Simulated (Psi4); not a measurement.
**Single-point calculation of BCl₃**

- system: BCl₃, SMILES ClB(Cl)Cl
- method: wB97X-D/def2-SVP, RKS (Psi4 1.11)

The geometry comes from this level: PBE0-D4/def2-TZVP.

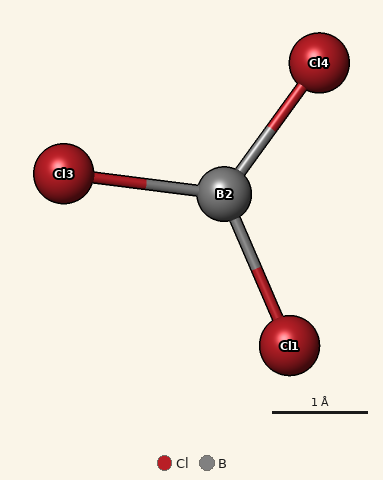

Figure 1. The structure (ball-and-stick view, seen at an oblique angle; atoms are numbered from 1 in the order of the input). Bond lengths as drawn: B–Cl 1.74 Å.

The input (input.inp):
```
memory 1600 mb

molecule geom {
  Cl    -0.257920     0.516440     1.638340
  B      0.000000     0.000000    -0.000010
  Cl     0.942010    -1.423060    -0.324000
  Cl    -0.684100     0.906610    -1.314320
  symmetry c1
}

set {
  reference rks
}

energy("wb97x-d/def2-SVP")
```

Run on 1 thread of Intel Xeon @ 2.50GHz (Skylake/Cascade Lake), 96 GiB of memory available, shared host.

Launched with:
```bash
psi4 input.inp input.out -n 1
```

Output:
```
Psi4 1.11 release

   => Loading Basis Set <=

    Name: DEF2-SVP
    Role: ORBITAL
    Keyword: BASIS

   => WB97X-D: Empirical Dispersion <=

    Chai and Head-Gordon Dispersion Correction

        s6 =       1.000000

         ---------------------------------------------------------
                                   SCF
                              RKS Reference
                        1 Threads,   1525 MiB Core
         ---------------------------------------------------------

  ==> Geometry <==

    Molecular point group: c1
    Full point group: C1

    Geometry (in Angstrom), charge = 0, multiplicity = 1:

       Center              X                  Y                   Z               Mass
    ------------   -----------------  -----------------  -----------------  -----------------
         CL          -0.257916983256     0.516443016744     1.638334916278    34.968852682000
         B            0.000003016744     0.000003016744    -0.000015083722    11.009305360000
         CL           0.942013016744    -1.423056983256    -0.324005083722    34.968852682000
         CL          -0.684096983256     0.906613016744    -1.314325083722    34.968852682000

  Running in c1 symmetry.

  Rotational constants: A =      0.10651  B =      0.10651  C =      0.05325 [cm^-1]
  Rotational constants: A =   3193.14334  B =   3193.02928  C =   1596.54315 [MHz]
  Nuclear repulsion =  230.173161754506793

  Charge       = 0
  Multiplicity = 1
  Electrons    = 56
  Nalpha       = 28
  Nbeta        = 28

  ==> Algorithm <==

  SCF Algorithm Type is DF.
  DIIS enabled.
  MOM disabled.
  Fractional occupation disabled.
  Guess Type is SAD.
  Energy threshold   = 1.00e-06
  Density threshold  = 1.00e-06
  Integral threshold = 1.00e-12

  ==> Primary Basis <==

  Basis Set: DEF2-SVP
    Blend: DEF2-SVP
    Number of shells: 30
    Number of basis functions: 68
    Number of Cartesian functions: 72
    Spherical Harmonics?: true
    Max angular momentum: 2

  ==> DFT Potential <==

   => LibXC <=

    Version 7.1.2

   => Composite Functional: WB97X-D <=

    wB97X-D Hyb-GGA Exchange-Correlation Functional

    Deriv               =              1
    GGA                 =           TRUE
    Meta                =          FALSE

    Exchange Hybrid     =           TRUE
    MP2 Hybrid          =          FALSE

   => Exchange-Correlation Functionals <=

    1.0000   wB97X-D range-separated functional

   => Exact (HF) Exchange <=

    0.7780            HF,LR [omega = 0.2000]
    0.2220               HF

   => LibXC Density Thresholds  <==

    XC_HYB_GGA_XC_WB97X_D:  1.00E-14

   => Molecular Quadrature <=

    Radial Scheme          =       TREUTLER
    Pruning Scheme         =           NONE
    Nuclear Scheme         =       TREUTLER

    Blocking Scheme        =         OCTREE
    BS radius alpha        =              1
    Pruning alpha          =              1
    Radial Points          =             75
    Spherical Points       =            302
    Total Points           =          83875
    Total Blocks           =            703
    Max Points             =            255
    Max Functions          =             65
    Weights Tolerance      =       1.00E-15

   => Loading Basis Set <=

    Name: (DEF2-SVP AUX)
    Role: JKFIT
    Keyword: DF_BASIS_SCF

  ==> Integral Setup <==

  DFHelper Memory: AOs need 0.048 GiB; user supplied 0.991 GiB.
  SCF_SUBTYPE=INCORE selected. In-core MEM_DF algorithm will be used.
  Using in-core AOs.

  ==> MemDFJK: Density-Fitted J/K Matrices <==

    J tasked:                   Yes
    K tasked:                   Yes
    wK tasked:                  Yes
    Omega:                2.000E-01
    Memory [MiB]:              1014
    Algorithm:                 Core
    Schwarz Cutoff:           1E-12
    Mask sparsity (%):       3.2439
    Fitting Condition:        1E-10

   => Auxiliary Basis Set <=

  Basis Set: (DEF2-SVP AUX)
    Blend: DEF2-UNIVERSAL-JKFIT
    Number of shells: 139
    Number of basis functions: 459
    Number of Cartesian functions: 554
    Spherical Harmonics?: true
    Max angular momentum: 4

  Cached 100.0% of DFT collocation blocks in 0.127 [GiB].

  Minimum eigenvalue in the overlap matrix is 1.7424871439E-02.
  Reciprocal condition number of the overlap matrix is 4.7712217704E-03.
    Using symmetric orthogonalization.

  ==> Pre-Iterations <==

  SCF Guess: Superposition of Atomic Densities via on-the-fly atomic UHF (no occupation information).

   -------------------------
    Irrep   Nso     Nmo
   -------------------------
     A         68      68
   -------------------------
    Total      68      68
   -------------------------

  ==> Iterations <==

                           Total Energy        Delta E     RMS |[F,P]|

   @DF-RKS iter SAD: -1405.02222289171345   -1.40502e+03   0.00000e+00
   @DF-RKS iter   1: -1405.08900886521269   -6.67860e-02   3.24026e-03 ADIIS/DIIS
   @DF-RKS iter   2: -1405.10232079113075   -1.33119e-02   2.10949e-03 ADIIS/DIIS
   @DF-RKS iter   3: -1405.11131338967994   -8.99260e-03   4.12336e-04 ADIIS/DIIS
   @DF-RKS iter   4: -1405.11176259951981   -4.49210e-04   6.72093e-05 DIIS
   @DF-RKS iter   5: -1405.11178222082913   -1.96213e-05   7.17612e-06 DIIS
   @DF-RKS iter   6: -1405.11178261074997   -3.89921e-07   1.81231e-06 DIIS
   @DF-RKS iter   7: -1405.11178263031366   -1.95637e-08   2.28823e-07 DIIS
  Energy and wave function converged.

  ==> Post-Iterations <==

   Electrons on quadrature grid:
      Ntotal   =   56.0000013320 ; deviation = 1.332e-06

    Orbital Energies [Eh]
    ---------------------

    Doubly Occupied:

       1A   -101.700520     2A   -101.700496     3A   -101.700427
       4A     -9.609146     5A     -9.609125     6A     -9.609079
       7A     -7.360637     8A     -7.360607     9A     -7.360570
      10A     -7.355176    11A     -7.355156    12A     -7.355143
      13A     -7.353365    14A     -7.353347    15A     -7.353332
      16A     -7.012032    17A     -0.995329    18A     -0.943601
      19A     -0.943585    20A     -0.616165    21A     -0.543746
      22A     -0.543727    23A     -0.498085    24A     -0.433238
      25A     -0.433230    26A     -0.426414    27A     -0.426397
      28A     -0.397714

    Virtual:

      29A      0.018652    30A      0.140416    31A      0.210501
      32A      0.225201    33A      0.225233    34A      0.309273
      35A      0.309318    36A      0.363135    37A      0.662619
      38A      0.662626    39A      0.668117    40A      0.668377
      41A      0.668385    42A      0.741231    43A      0.741248
      44A      0.803426    45A      0.826303    46A      0.832040
      47A      0.832070    48A      0.837020    49A      0.837034
      50A      0.838900    51A      0.849916    52A      0.880819
      53A      0.960209    54A      0.960219    55A      0.976871
      56A      0.976884    57A      1.088173    58A      1.141325
      59A      1.147405    60A      1.147417    61A      1.226860
      62A      1.397542    63A      1.397579    64A      1.466704
      65A      1.466747    66A      1.587743    67A      1.753695
      68A      1.753806

    Final Occupation by Irrep:
              A
    DOCC [    28 ]
    NA   [    28 ]
    NB   [    28 ]

  @DF-RKS Final Energy: -1405.11178263031366

   => Energetics <=

    Nuclear Repulsion Energy =            230.1731617545067934
    One-Electron Energy =               -2397.2386720749209417
    Two-Electron Energy =                 826.8007033703938760
    DFT Exchange-Correlation Energy =     -64.8465124338290622
    Empirical Dispersion Energy =          -0.0004632464644397
    VV10 Nonlocal Energy =                  0.0000000000000000
    Total Energy =                      -1405.1117826303136553

Computation Completed

Properties will be evaluated at   0.000000,   0.000000,   0.000000 [a0]

Properties computed using the SCF density matrix

 Multipole Moments:

 ------------------------------------------------------------------------------------
     Multipole            Electronic (a.u.)      Nuclear  (a.u.)        Total (a.u.)
 ------------------------------------------------------------------------------------

 L = 1.  Multiply by 2.5417464519 to convert [e a0] to [Debye]
 Dipole X            :         -0.0000297           -0.0000020           -0.0000317
 Dipole Y            :          0.0000412           -0.0000020            0.0000392
 Dipole Z            :         -0.0001743            0.0000100           -0.0001643
 Magnitude           :                                                    0.0001718

 ------------------------------------------------------------------------------------

	total time  =          3 seconds =       0.05 minutes

    Psi4 run time: 0:00:03.13
```

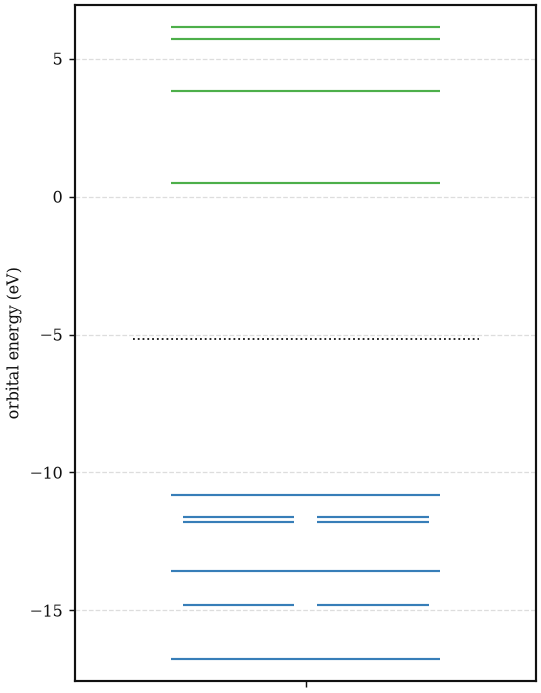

Figure 2. Orbital energies near the frontier; the dotted line parts filled from empty levels, and levels within 0.02 eV of each other stand side by side. Highest filled −10.82 eV, lowest empty 0.51 eV, 11.33 eV apart.

Summary:

```tsv
quantity	value
outcome	converged
total energy	−1405.111783 hartree
dispersion energy	−0.000463 hartree
basis functions	68
HOMO	−10.82 eV
LUMO	0.51 eV
dipole moment	0.00 D
wall time	4.5 s
peak memory	0.39 GiB
```
